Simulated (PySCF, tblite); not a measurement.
**C₅H₇BBrF: geometry, infrared bands and NMR shifts**

What infrared bands and NMR shifts should C₅H₇BBrF (`CC[C@@H](Br)C#CBF`) show?

Programs: tblite 0.8.0 and PySCF 2.14.0, with density-fitted response routines of our own. Each step states its level of theory. These are calculated values for one molecule in the gas phase, unless marked as measured. Atoms count from 0, in the outputs and in this text.

## Step 1: The starting structure

15 atoms, charge 0, multiplicity 1; geometry from: force field or distance geometry start.

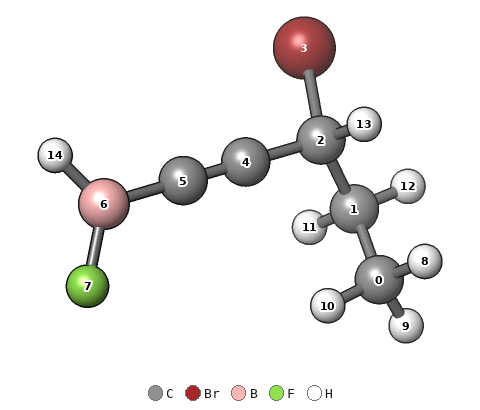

The starting geometry (carbon grey, bromine red, boron pink, fluorine green, hydrogen white), atoms numbered; sticks join atoms by distance.

## Step 2: Optimising the geometry with GFN2-xTB

What the job is given:

```
{"job": {"kind": "relax", "xc": "GFN2-xTB", "basis": "xTB"}, "charge": 0, "multiplicity": 1}
C     -1.267300     1.580300     0.113600
C     -1.618100     0.096300     0.106100
C     -0.572100    -0.742100     0.895300
Br    -1.204100    -2.559100     1.048900
C      0.718200    -0.750000     0.216500
C      1.781200    -0.754300    -0.354500
B      3.142900    -0.755600    -1.070500
F      3.529200     0.363500    -1.894100
H     -1.202600     1.961400     1.156600
H     -2.078800     2.141900    -0.411800
H     -0.316100     1.764200    -0.409500
H     -1.689600    -0.274800    -0.931300
H     -2.615300    -0.036000     0.600300
H     -0.447600    -0.326200     1.912300
H      3.835600    -1.701500    -0.999800
```

Command:

```sh
OMP_NUM_THREADS=1 python probes_run.py task.json out
```

This one command runs all jobs of the session in turn.

Log:

```text
step      E/eV     max force
  0    -661.29078    3.307
  1    -661.51020    2.341
  2    -661.38549    5.045
  3    -661.62025    0.662
  4    -661.63634    0.353
  5    -661.64919    0.305
  6    -661.65194    0.153
  7    -661.65556    0.105
  8    -661.65641    0.082
  9    -661.65699    0.054
 10    -661.65729    0.052
 11    -661.65768    0.061
 12    -661.65801    0.052
 13    -661.65831    0.038
 14    -661.65855    0.044
 15    -661.65877    0.045
 16    -661.65893    0.032
 17    -661.65904    0.023
 18    -661.65912    0.024
 19    -661.65918    0.022
 20    -661.65922    0.014
 21    -661.65925    0.012
 22    -661.65927    0.013
 23    -661.65930    0.015
 24    -661.65933    0.015
 25    -661.65937    0.015
 26    -661.65941    0.016
 27    -661.65944    0.016
 28    -661.65948    0.014
 29    -661.65951    0.013
 30    -661.65954    0.019
 31    -661.65958    0.023
 32    -661.65962    0.021
 33    -661.65966    0.018
 34    -661.65970    0.020
 35    -661.65974    0.018
 36    -661.65977    0.014
 37    -661.65979    0.014
 38    -661.65981    0.012
 39    -661.65984    0.013
 40    -661.65986    0.016
 41    -661.65988    0.012
 42    -661.65990    0.011
 43    -661.65992    0.012
 44    -661.65994    0.013
 45    -661.65996    0.012
 46    -661.65998    0.010
 47    -661.65999    0.010
 48    -661.66001    0.012
 49    -661.66003    0.011
 50    -661.66004    0.007
```

Along the way: (not every step is listed) (the energy doesn't fall at every step)

| step | energy from step 0 (eV) | largest force (eV/Å) |
| --- | --- | --- |
| 0 | 0.0000 | 3.3066 |
| 1 | -0.2194 | 2.3411 |
| 2 | -0.0947 | 5.0450 |
| 3 | -0.3295 | 0.6617 |
| 4 | -0.3456 | 0.3527 |
| 5 | -0.3584 | 0.3052 |
| 6 | -0.3612 | 0.1528 |
| 7 | -0.3648 | 0.1047 |
| 8 | -0.3656 | 0.0818 |
| 11 | -0.3669 | 0.0607 |
| 14 | -0.3678 | 0.0445 |
| 17 | -0.3683 | 0.0230 |
| 20 | -0.3684 | 0.0144 |
| 23 | -0.3685 | 0.0149 |
| 26 | -0.3686 | 0.0162 |
| 29 | -0.3687 | 0.0135 |
| 32 | -0.3688 | 0.0212 |
| 35 | -0.3690 | 0.0177 |
| 38 | -0.3690 | 0.0122 |
| 41 | -0.3691 | 0.0119 |
| 44 | -0.3692 | 0.0126 |
| 45 | -0.3692 | 0.0117 |
| 46 | -0.3692 | 0.0100 |
| 47 | -0.3692 | 0.0101 |
| 48 | -0.3692 | 0.0119 |
| 49 | -0.3692 | 0.0114 |
| 50 | -0.3693 | 0.0071 |

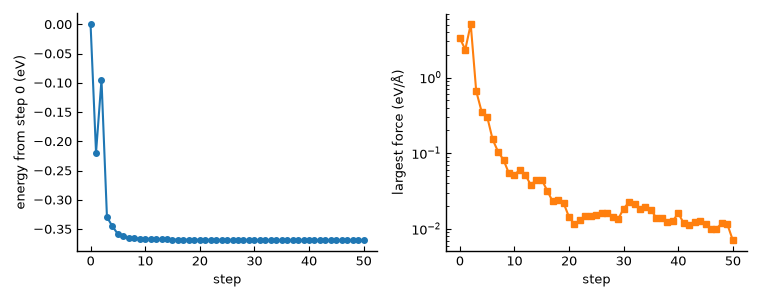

Energy and largest force along the relaxation.

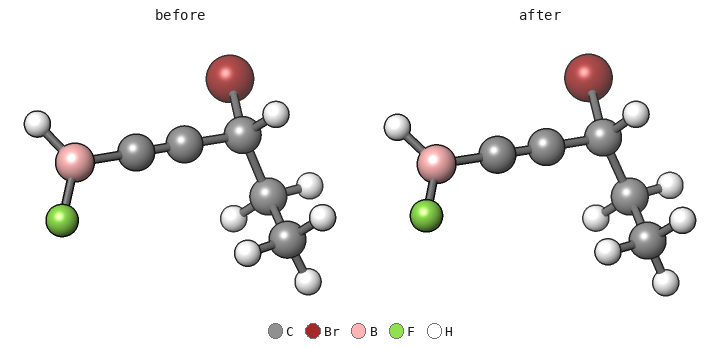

The geometry before (left) and after (right).

Close pairs (by a distance rule), those that changed most:

```csv
bond,before (Å),after (Å),change (Å)
B6–F7,1.442,1.316,-0.126
C2–Br3,1.930,2.001,+0.071
C0–H9,1.118,1.087,-0.031
C1–C2,1.556,1.526,-0.030
C5–B6,1.538,1.510,-0.029
C1–H12,1.121,1.092,-0.028
C0–H8,1.112,1.088,-0.024
C2–C4,1.458,1.436,-0.022
```

The next job starts from the end point, and lists it.

## Step 3: Harmonic vibrations with GFN2-xTB

What the job is given:

```
{"job": {"kind": "ir", "xc": "GFN2-xTB", "basis": "xTB"}, "charge": 0, "multiplicity": 1}
C     -1.263432     1.579451     0.100666
C     -1.624606     0.098439     0.125276
C     -0.562119    -0.703878     0.870392
Br    -1.167833    -2.603174     1.043860
C      0.713137    -0.689324     0.211263
C      1.772903    -0.719961    -0.369587
B      3.103111    -0.747763    -1.083537
F      3.487313     0.306544    -1.771755
H     -1.210140     1.980817     1.110890
H     -2.019092     2.134530    -0.449097
H     -0.300639     1.731076    -0.382829
H     -1.709361    -0.280468    -0.895798
H     -2.588209    -0.042355     0.620039
H     -0.456854    -0.360202     1.903518
H      3.821408    -1.675741    -1.055213
```

Log:

```text
mode    cm-1     km/mol
  1      26.2      2.13
  2      52.7      1.23
  3      97.0      0.79
  4     108.9      0.36
  5     143.4      0.31
  6     174.6      1.41
  7     219.4      1.15
  8     260.7      1.64
  9     287.2      3.13
 10     393.4      5.11
 11     442.2     11.71
 12     507.0      3.76
 13     636.5      3.12
 14     714.9    110.65
 15     740.7     22.51
 16     844.7      4.20
 17     929.2      6.29
 18    1020.7     17.72
 19    1054.0     19.60
 20    1079.0     14.76
 21    1096.8      2.42
 22    1137.5     53.35
 23    1163.4      2.30
 24    1225.7      8.16
 25    1273.0    165.83
 26    1310.3    331.32
 27    1327.8      2.37
 28    1415.6      2.87
 29    1482.3      0.24
 30    1496.1      6.06
 31    1498.9      3.36
 32    2296.2    129.86
 33    2617.1    112.43
 34    2928.0      3.45
 35    2980.4     15.25
 36    2991.1     26.16
 37    3031.6     33.71
 38    3039.7     19.53
 39    3048.2     18.67
```

Which atoms move in the most intense modes:

```csv
cm⁻¹,km/mol,atoms
715,110.7,"H14 52 %, B6 39 %"
1138,53.4,H13 59 %
1273,165.8,"B6 25 %, H12 23 %, H13 17 %, H11 12 %"
1310,331.3,"B6 39 %, C2 19 %, H12 10 %"
2296,129.9,"C4 51 %, C5 48 %"
2617,112.4,H14 92 %
2991,26.2,"H11 60 %, H12 34 %"
3032,33.7,H8 87 %
```

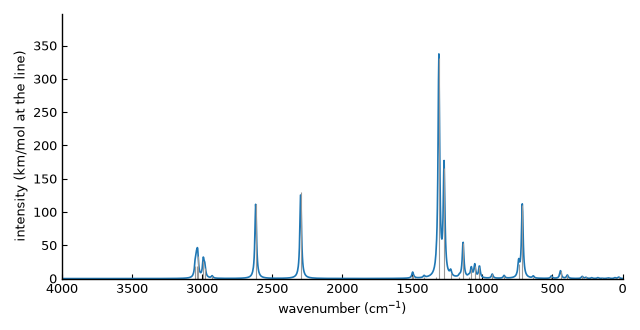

The infrared spectrum from these modes, unscaled. Lines are broadened to a width of 14 cm⁻¹ (Lorentzian).

## Step 4: Nuclear shieldings: PBE0/pcSseg-1

Same as in step 3 but for these lines:

```diff
@@ -1,2 +1,2 @@
-{"job": {"kind": "ir", "xc": "GFN2-xTB", "basis": "xTB"}, "charge": 0, "multiplicity": 1}
+{"job": {"kind": "nmr", "xc": "PBE0", "basis": "pcSseg-1"}, "charge": 0, "multiplicity": 1}
 C     -1.263432     1.579451     0.100666
```

With the program's defaults for keys left out, this is: GIAO PBE0/pcSseg-1 NMR shielding, non-relativistic, gas phase.

Log:

```text
coarse grid: 61016 points
cycle   1  E = -2892.5422228239  dE = -3.476e-01  |g| = 8.751e-01  |ddm| = 3.963e+00
cycle   2  E = -2892.4778170579  dE =  6.441e-02  |g| = 8.926e-01  |ddm| = 1.144e+00
cycle   3  E = -2892.5929541636  dE = -1.151e-01  |g| = 3.293e-01  |ddm| = 8.158e-01
cycle   4  E = -2892.6122405945  dE = -1.929e-02  |g| = 1.426e-01  |ddm| = 3.368e-01
cycle   5  E = -2892.6169946074  dE = -4.754e-03  |g| = 3.021e-02  |ddm| = 1.212e-01
cycle   6  E = -2892.6171450215  dE = -1.504e-04  |g| = 6.899e-03  |ddm| = 2.404e-02
cycle   7  E = -2892.6171559881  dE = -1.097e-05  |g| = 1.058e-03  |ddm| = 8.732e-03
cycle   8  E = -2892.6171562872  dE = -2.990e-07  |g| = 2.348e-04  |ddm| = 1.910e-03
final grid: 129536 points
cycle   9  E = -2892.6172096717  dE = -2.052e-08  |g| = 3.161e-04  |ddm| = 2.595e-03
cycle  10  E = -2892.6172096086  dE =  6.312e-08  |g| = 5.935e-04  |ddm| = 7.817e-04
cycle  11  E = -2892.6172096953  dE = -8.670e-08  |g| = 1.092e-04  |ddm| = 4.937e-04
cycle  12  E = -2892.6172096982  dE = -2.869e-09  |g| = 1.628e-05  |ddm| = 1.096e-04
cycle  13  E = -2892.6172096982  dE = -5.957e-11  |g| = 2.986e-06  |ddm| = 2.079e-05
converged SCF energy = -2892.6172096982

GIAO shielding tensors (ppm)
atom      isotropic    diamagn.    paramagn.     s11        s22        s33       span
  0 C      171.329     247.772     -76.443    160.244    165.967    187.777     27.533
  1 C      148.016     246.993     -98.977    125.004    148.023    171.020     46.016
  2 C      134.235     240.091    -105.856    102.045    137.189    163.470     61.426
  3 Br    1846.611    3122.369   -1275.758   1012.753   1524.809   3002.271   1989.518
  4 C       67.491     268.548    -201.057    -24.705    -12.098    239.276    263.982
  5 C       85.032     257.282    -172.250      8.082     12.448    234.567    226.485
  6 B       61.241     194.193    -132.952     20.756     66.891     96.076     75.320
  7 F      181.279     469.447    -288.168    -36.781     82.583    498.035    534.817
  8 H       30.898      29.549       1.349     26.660     28.746     37.289     10.629
  9 H       30.454      28.242       2.212     25.787     27.364     38.211     12.423
 10 H       30.202      30.767      -0.565     25.041     30.174     35.390     10.350
 11 H       29.634      30.113      -0.479     25.229     30.645     33.028      7.798
 12 H       29.612      29.604       0.008     23.492     31.130     34.216     10.724
 13 H       27.239      28.022      -0.782     22.307     27.011     32.400     10.093
 14 H       26.747      28.233      -1.486     24.534     25.813     29.893      5.359
```

Run time: 71 s. Hardware: 1 thread of Arm Neoverse V1, shared host; peak memory 0.79 GiB.

Shifts follow as δ = σ(reference) − σ, with reference shieldings (ppm) from runs at the same level and on the same kind of geometry: ¹H TMS 31.72, ¹³C TMS 186.9, ¹⁹F CFCl3 170.9, ¹¹B BF3·OEt2 100.1, ⁷⁹Br HBr 2622. The references are single molecules in the gas phase, so shifts against H2O, NH3, PH3, H3PO4 or CFCl3 are not on the usual liquid scales and can be off by tens of ppm. Atoms listed in one row are averaged.

```csv
atoms,environment,σ (ppm),δ (ppm),δ scaled to CDCl3
C4,alkyne carbon,67.5,119.4,114.7
C5,alkyne carbon,85.0,101.9,97.5
C2,propargylic sp3 CH bonded to Br,134.2,52.7,34.7
C1,sp3 CH2,148.0,38.9,36.1
C0,methyl carbon,171.3,15.6,13.3
H14,"hydrogen on a boron bonded to C, F",26.75,4.97,–
H13,hydrogen on a propargylic sp3 CH bonded to Br,27.24,4.48,4.33
H12,hydrogen on an sp3 CH2,29.61,2.10,2.09
H11,hydrogen on an sp3 CH2,29.63,2.08,2.07
"H8, H9, H10",hydrogen on a methyl carbon,30.52,1.20,1.24
Br3,bromine bonded to C,1847,775,–
B6,"boron bonded to C, F, H",61.2,38.8,–
F7,fluorine bonded to B,181.3,-10.3,–
```

The scaled column applies a straight-line fit of computed shieldings to shifts measured in CDCl3, with any fitted terms for Cl, Br or S neighbours, and one for carbons that bear F (root-mean-square error 0.16 ppm for H, 1.9 ppm for C).

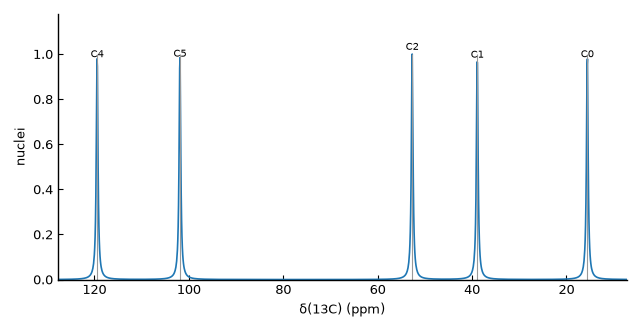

¹³C lines at the computed shifts, without couplings. Lines are broadened to a width of 0.42 ppm (Lorentzian).

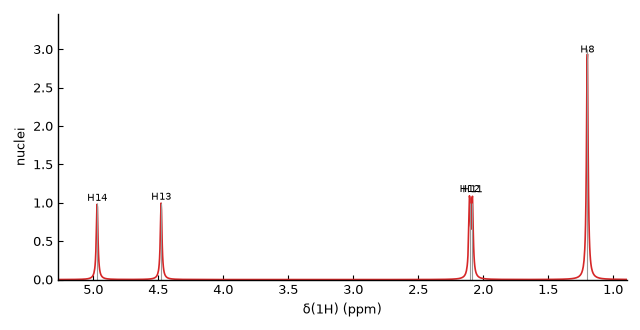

¹H lines at the computed shifts, without couplings. Lines are broadened to a width of 0.02 ppm (Lorentzian).

Charges from the same density, by scheme (e):

```csv
atoms,Mulliken,IAO,Hirshfeld,ESP fit
C0,-0.28,-0.42,-0.11,-0.24
C1,-0.19,-0.24,-0.07,0.31
C2,-0.37,-0.13,0.02,-0.61
Br3,-0.10,-0.07,-0.05,-0.06
C4,0.24,0.02,-0.01,0.26
C5,-0.27,-0.19,-0.12,-0.43
B6,0.46,0.39,0.24,0.67
F7,-0.28,-0.29,-0.12,-0.28
```

IAO charges:

C0 -0.42; C1 -0.24; C2 -0.13; Br3 -0.07; C4 0.02; C5 -0.19; B6 0.39; F7 -0.29; H8 0.14; H9 0.15; H10 0.15; H11 0.15; H12 0.15; H13 0.19; H14 0.00

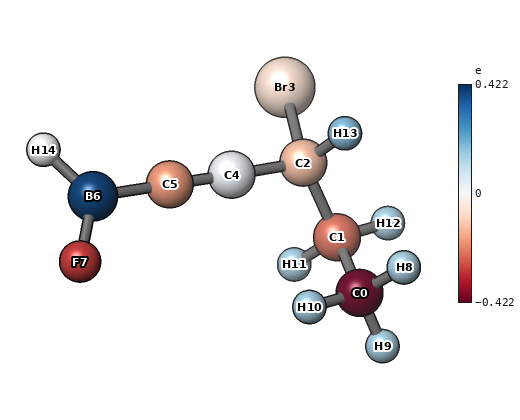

IAO charges, as colours on the atoms.

Mayer bond orders: C0–C1 1.05, C1–C2 0.99, C2–Br3 1.06, C2–C4 0.89, C4–C5 2.46, C5–B6 1.10, B6–F7 1.16.

Orbitals, density, ELF and potential are computed afterwards from the orbital file.

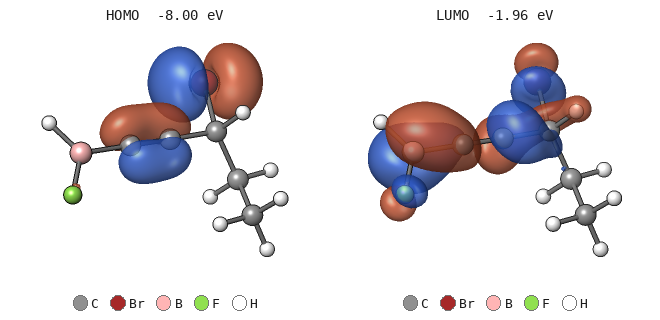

PBE0/pcSseg-1 orbitals near the gap, drawn at the value that encloses 70 % of each; the two colours are the two signs.

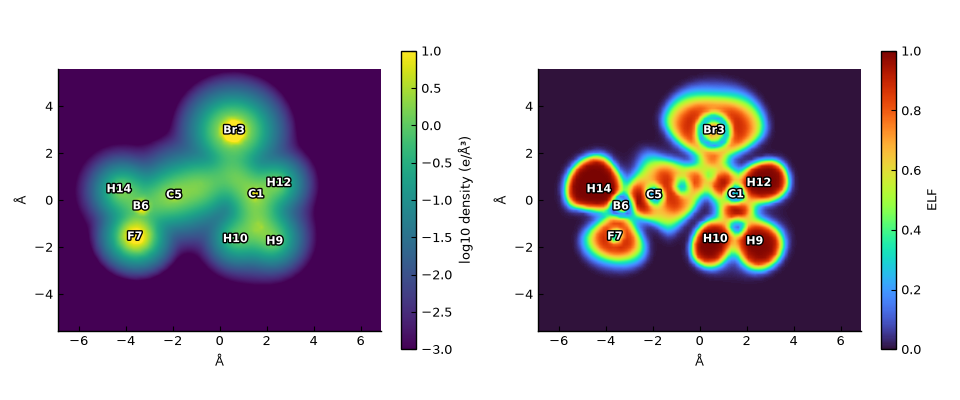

Density (left) and ELF (right) in a plane through or near 9 of the atoms.

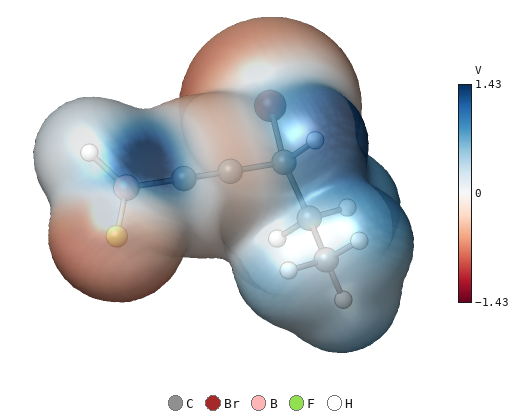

Electrostatic potential on the surface of density 0.002 e/bohr³; red is low, blue high. It runs from -0.71 V near F7 to 1.43 V near B6.

## Step 5: Results

| quantity | value |
| --- | --- |
| strongest single infrared mode (GFN2-xTB) | 1310 cm⁻¹, 331 km/mol |
| zero-point energy (GFN2-xTB) | 67.3 kcal/mol |
| ¹³C shifts against TMS (PBE0/pcSseg-1) | 119.4, 101.9, 52.7, 38.9, 15.6 ppm |
| ¹H shifts against TMS (PBE0/pcSseg-1, means over atoms taken as alike) | 4.97, 4.48, 2.10, 2.08, 1.20 ppm |
| ⁷⁹Br shifts against HBr (PBE0/pcSseg-1) | 775 ppm |
| ¹¹B shifts against BF3·OEt2 (PBE0/pcSseg-1) | 38.8 ppm |
| ¹⁹F shifts against CFCl3 (PBE0/pcSseg-1) | -10.3 ppm |
| surface potential, least and greatest | -0.71 V and 1.43 V |

What this shows: Over 50 steps the energy fell by 0.369 eV; of the close pairs, B6–F7 changed most, 1.442 to 1.316 Å. All 39 modes are real, so the xTB geometry is a minimum. The strongest single mode, at 1310 cm⁻¹, is spread over many atoms; the largest shares are those of B6, C2. GFN2-xTB is a fitted tight-binding method: band positions and strengths are rough. Its intensities can rank the bands wrongly. C2 stands next to heavy halogen, whose spin-orbit shielding this run leaves out, so the computed shift lies too far downfield, most of all for carbon beside Br or I. At PBE0/pcSseg-1: The largest span, 1990 ppm, is at Br3, where the paramagnetic term is -1276 ppm. At PBE0/pcSseg-1, counted by nearest atom on the grid, the HOMO lies on Br3 61 %; C5 18 %, the LUMO on B6 32 %; C4 21 %. Spin-orbit coupling is left out, which matters for shieldings and couplings at and beside the heavy atoms.
